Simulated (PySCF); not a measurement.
C2HO (SMILES C#C[O-]) (charge −1)

Input file:

```
{"job": {"kind": "sp", "xc": "PBE0", "basis": "ma-def2-TZVP", "d3": "d3bj", "grid": 2}, "charge": -1, "multiplicity": 1}
C     -0.405876    -0.043995    -0.068100
C      0.834433    -0.219887     0.061649
O      2.048030    -0.280517     0.174276
H     -1.408552    -0.432279    -0.108357
```

Command:

```sh
OMP_NUM_THREADS=1 python redox_run.py task.json out
```

Geometry: PBE0-D3(BJ)/ma-def2-SVP.

Theory: PySCF 2.14.0, density-fitted response routines, DFT single point, gas phase, functional PBE0.

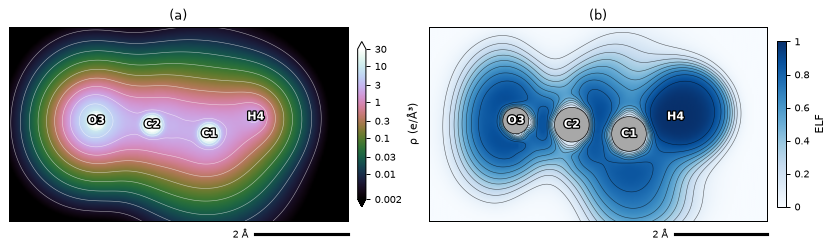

Figure 1. (a) electron density; (b) electron localisation function on the molecular plane. Grey discs cover the atomic cores in the ELF map.

**Describe what can be read from this map.**

Atoms in the plane: C, O and H. C–O (1.22 Å): ρ at the midpoint is about 3.2 e/Å³; the ELF peaks at about 0.85 between the atoms; a short, multiple covalent bond. C–C (1.26 Å): ρ at the midpoint is about 2.5 e/Å³; the ELF peaks at about 0.85 between the atoms (a short, multiple covalent bond). C–H (1.08 Å): ρ is about 1.9 e/Å³ halfway; the ELF climbs to about 1 towards the hydrogen, as it does in any bond to H; an ordinary covalent bond to hydrogen. The ELF also peaks beside O3, away from the bonds: lone-pair regions.

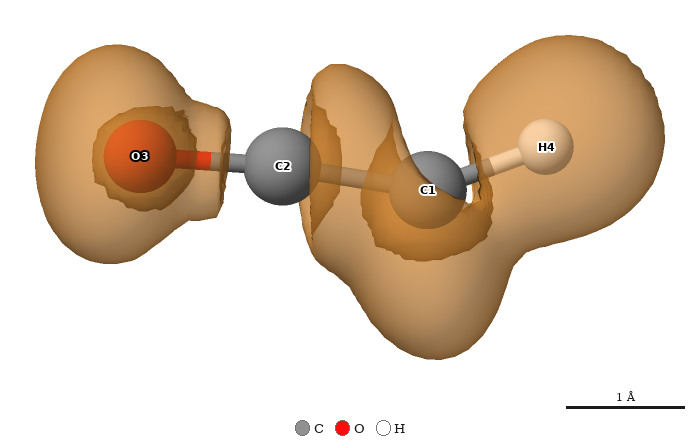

Figure 2. Isosurface of the ELF at 0.75 (orange), seen across its widest extent. Only the valence region is drawn (cores and ρ < 0.01 e/Å³ removed).

**Identify the bonds, lone pairs and shells in this picture.**

The surface consists of one region on O in which the atom's valence shell and bonds are merged and one joined region spread over several atoms (C, H), in which their bonds and any lone pairs are merged.

A run of the PySCF calculation behind this (4 atoms in its input) took 1.6 s (wall time) on one thread of Arm Neoverse V2, with a peak memory of 0.43 GiB. The host was shared with other jobs.
